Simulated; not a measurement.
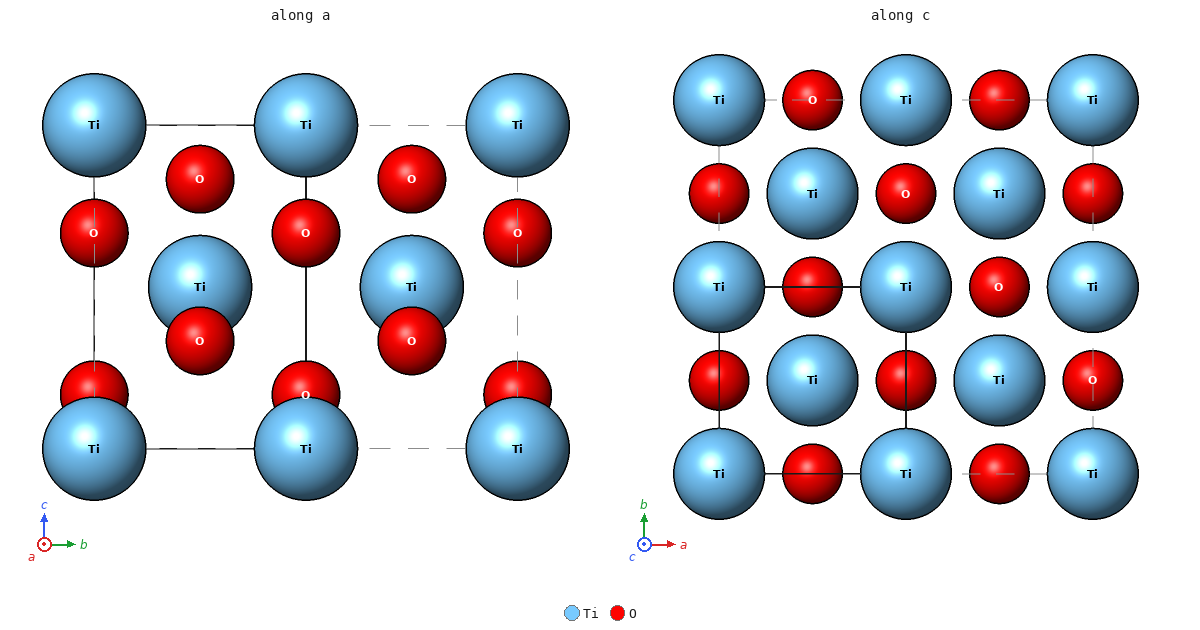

Spheres-only representation of a periodic structure, projected along the a axis and along the c axis. The solid frame is a single simulation cell within a 2×2×1 block.

Input used:
```yaml
crystal:
  lattice:
    - [3.3612404502, 0.0, 0.0]
    - [0.0, 3.3612404502, 0.0]
    - [0.0, 0.0, 5.1337955386]
  atoms:
    - { symbol: Ti, position: [0.0, 0.0, 0.0] }
    - { symbol: Ti, position: [0.5, 0.5, 0.5] }
    - { symbol: O, position: [0.0, 0.5, 0.3332907321] }
    - { symbol: O, position: [0.0, 0.5, 0.8332907321] }
    - { symbol: O, position: [0.5, 0.0, 0.6667092679] }
    - { symbol: O, position: [0.5, 0.0, 0.1667092679] }
kpoints:
  mp_grid: { grid: [6, 6, 4] }
hamiltonian:
  xc: pbesol
scf:
  occupations: { method: fixed }
phonons:
  method: dfpt
  dielectric: true
  qpoints: [[0, 0, 0]]
  rigid_motions: translations
```

Computational set-up: unnamed code, DFT, PBEsol, plane waves, PAW, a 420 eV plane-wave basis, a 6×6×4 mesh of k-points, no spin polarisation.

Is the electronic structure metallic or gapped?

A semiconductor at this level, with a gap of 2.45 eV, indirect; the smallest direct gap is 2.49 eV.

What is the mean of the ε∞ tensor's diagonal?

ε∞ averages 8.0.

The structure was taken from a structure type filled with these elements by a generator (whether the compound takes this form wasn't checked). Earlier steps of the study may have refined or changed the cell and positions. It was the input of a calculation with the program.

Run time: the PBEsol phonon run behind this took 29 s (wall time) on one NVIDIA H100 GPU, with 2 threads of AMD EPYC 7R13 (Zen 3). The host was shared, so the time is rough. The program was a development build.
